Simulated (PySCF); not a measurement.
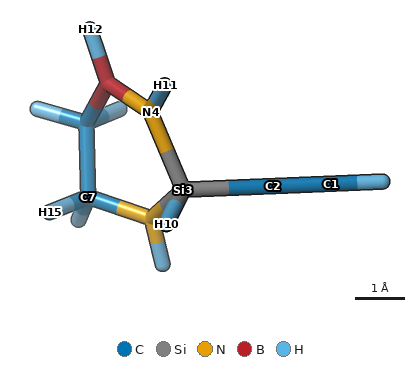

**Figure 1.** The input geometry (stick view, seen at an oblique angle; atoms are numbered from 1 in the order of the input).

Excited-state calculation of C$_{4}$H$_{9}$BN$_{2}$Si

C$_{4}$H$_{9}$BN$_{2}$Si, computed with TDDFT B3LYP/def2-SVPD, vertical, gas phase, core orbitals frozen in the response (PySCF 2.14.0).

The geometry comes from this level: GFN2-xTB. It belongs to a series of runs on one base structure; here: H on Si replaced by ethynyl.

**The program's output**
```
coarse grid: 14760 points
cycle   1  E = -581.2609434727  dE =  9.245e-01  |g| = 6.838e-01  |ddm| = 1.037e+01
cycle   2  E = -581.1535058418  dE =  1.074e-01  |g| = 9.581e-01  |ddm| = 3.548e+00
cycle   3  E = -581.3701971950  dE = -2.167e-01  |g| = 1.557e-01  |ddm| = 1.815e+00
cycle   4  E = -581.3752247993  dE = -5.028e-03  |g| = 7.164e-02  |ddm| = 3.432e-01
cycle   5  E = -581.3763469127  dE = -1.122e-03  |g| = 3.145e-02  |ddm| = 1.184e-01
cycle   6  E = -581.3765931928  dE = -2.463e-04  |g| = 4.701e-03  |ddm| = 5.351e-02
cycle   7  E = -581.3765984381  dE = -5.245e-06  |g| = 1.296e-03  |ddm| = 1.230e-02
final grid: 138304 points
cycle   8  E = -581.4621292421  dE = -4.589e-05  |g| = 6.208e-03  |ddm| = 1.489e-01
cycle   9  E = -581.4621205821  dE =  8.660e-06  |g| = 8.671e-03  |ddm| = 2.442e-02
cycle  10  E = -581.4621390587  dE = -1.848e-05  |g| = 8.974e-04  |ddm| = 1.397e-02
cycle  11  E = -581.4621392254  dE = -1.668e-07  |g| = 3.233e-04  |ddm| = 1.663e-03
cycle  12  E = -581.4621392429  dE = -1.744e-08  |g| = 1.914e-04  |ddm| = 6.865e-04
cycle  13  E = -581.4621392522  dE = -9.312e-09  |g| = 4.082e-05  |ddm| = 2.704e-04
cycle  14  E = -581.4621392526  dE = -3.951e-10  |g| = 8.764e-06  |ddm| = 8.874e-05
```

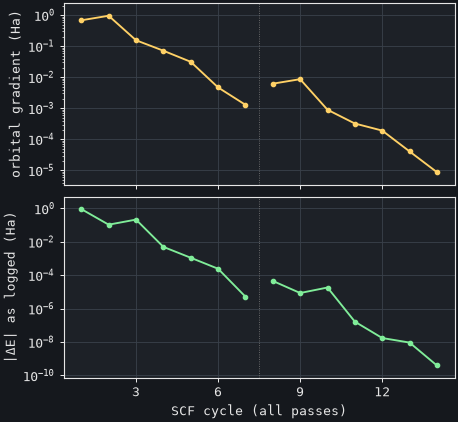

**Figure 2.** Convergence of the self-consistent field: orbital gradient and size of the energy change against the SCF cycle. The dotted line marks the change from a coarse to the final integration grid. The first 7 cycles use a coarse grid, the final grid takes over at cycle 8, and the field converges after 14 cycles in all.

```
converged SCF energy = -581.4621392526

Static polarisability (au): isotropic 96.134, principal 82.071 86.305 120.025

Singlet excitations
state   eV       nm        f      main configurations
  1   5.2340    236.9   0.00578   H->L 0.98
  2   5.5322    224.1   0.00075   H->L+1 0.96
  3   5.8990    210.2   0.00389   H->L+2 0.97
  4   6.0219    205.9   0.00130   H-3->L 0.48, H-2->L 0.41
  5   6.1426    201.8   0.00282   H->L+3 0.85
  6   6.2883    197.2   0.01306   H-1->L 0.38, H-3->L+1 0.16, H-2->L+1 0.09
  7   6.4238    193.0   0.00146   H-1->L+1 0.47, H-4->L+1 0.13
  8   6.6337    186.9   0.00035   H-1->L+2 0.21, H-3->L 0.20, H-2->L 0.18

Triplet excitations (Tamm-Dancoff, eV): 4.9967 5.1303 5.3675
```

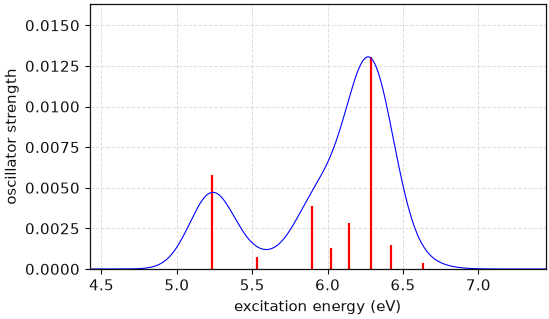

**Figure 3.** Computed excitations as sticks (degenerate states added up, dark ones marked on the axis), with a Gaussian envelope of 0.35 eV full width at half maximum, scaled to the tallest. Of the 8 states the lowest lies at 5.23 eV (f = 0.006); the strongest line is at 6.29 eV, or 197 nm (f = 0.013).

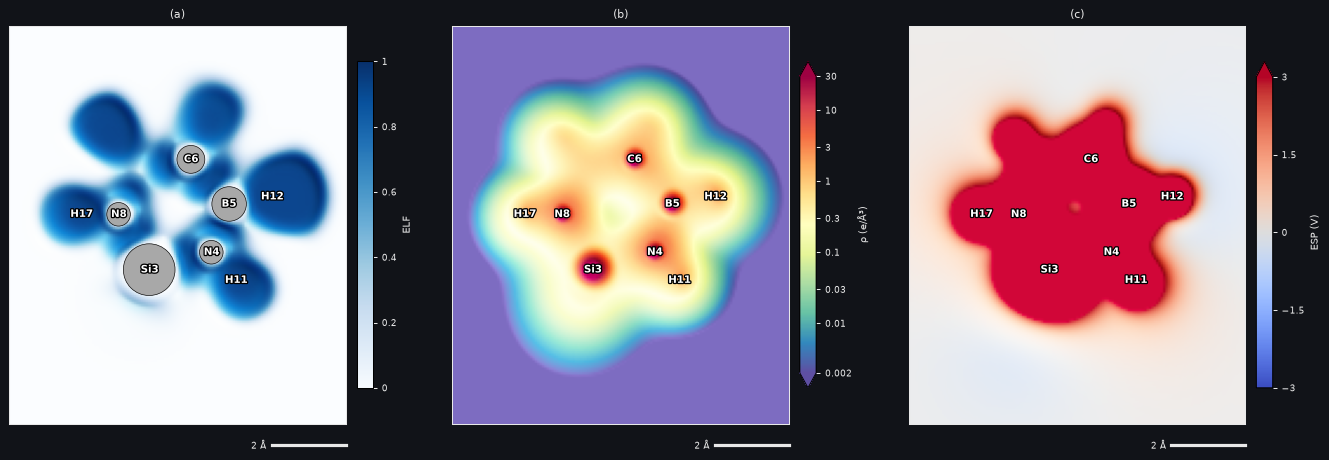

**Figure 4.** (a) ELF; (b) total electron density; (c) molecular electrostatic potential on the plane of atoms Si3, N4 and H11. Grey discs, where drawn, cover atomic cores. Atoms in the plane: Si, N, B, C and H. B–N (1.39 Å): ρ at the midpoint is about 2 e/Å³; the ELF peaks at about 0.95 between the atoms (a shared but strongly polarised pair). Si–N (1.71 Å): ρ at the midpoint is about 1.1 e/Å³; the ELF peaks at about 0.90 between the atoms (a shared but strongly polarised pair).

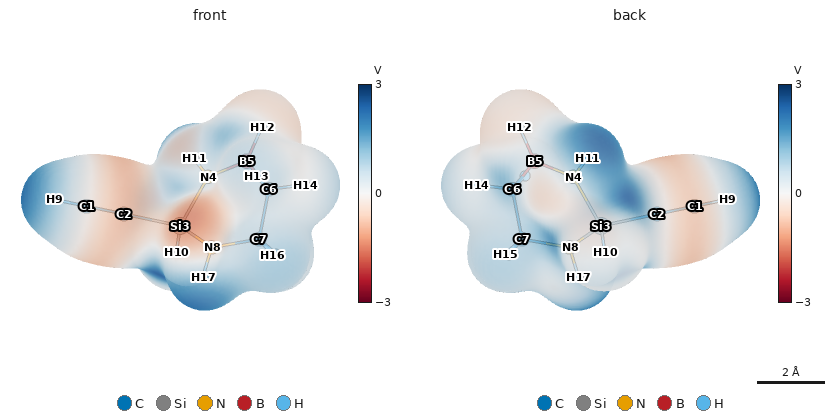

**Figure 5.** The electrostatic potential painted on the density surface at 0.004 e/bohr³, seen at a tilt and from behind; the colour scale runs from red (negative) to blue (positive). Its dipole moment is 1.02 D.

The run was set up as follows.

**Input file**
```
{"job": {"kind": "uv", "xc": "B3LYP", "basis": "def2-SVPD", "nstates": 8, "ntriplets": 3}, "charge": 0, "multiplicity": 1}
C      3.740358     0.193614    -0.025597
C      2.609655    -0.206590    -0.095953
Si     0.894829    -0.909119    -0.164848
N      0.051539    -0.636373     1.338633
B     -1.092735     0.138589     1.503077
C     -1.723265     0.867768     0.238971
C     -1.437167     0.207524    -1.110266
N     -0.009990     0.004560    -1.294809
H      4.725926     0.559626     0.029536
H      0.970841    -2.372012    -0.353167
H      0.458325    -1.069190     2.153500
H     -1.559567     0.273783     2.574206
H     -1.310879     1.881279     0.212664
H     -2.804659     0.983378     0.338755
H     -1.984284    -0.745532    -1.167899
H     -1.800267     0.846152    -1.922883
H      0.264341    -0.005428    -2.263830
```

The first line tells a small driver script what to run in PySCF; the rest is the geometry in Å.

Launched with:
```bash
OMP_NUM_THREADS=1 python <driver script> task.json out
```

**Results in brief**

| quantity | value |
| --- | --- |
| outcome | converged |
| total energy | −581.462139 hartree |
| HOMO | −6.63 eV |
| LUMO | −0.47 eV |
| dipole moment | 1.02 D |
| mean polarisability | 96.13 a.u. |
| lowest singlet excitation | 5.23 eV |
| hardware | 1 CPU thread, shared host |
| wall time | 1.7 min |
| peak memory | 1 GiB |

Hardware: one thread of Arm Neoverse N1. The machine was shared with other jobs.
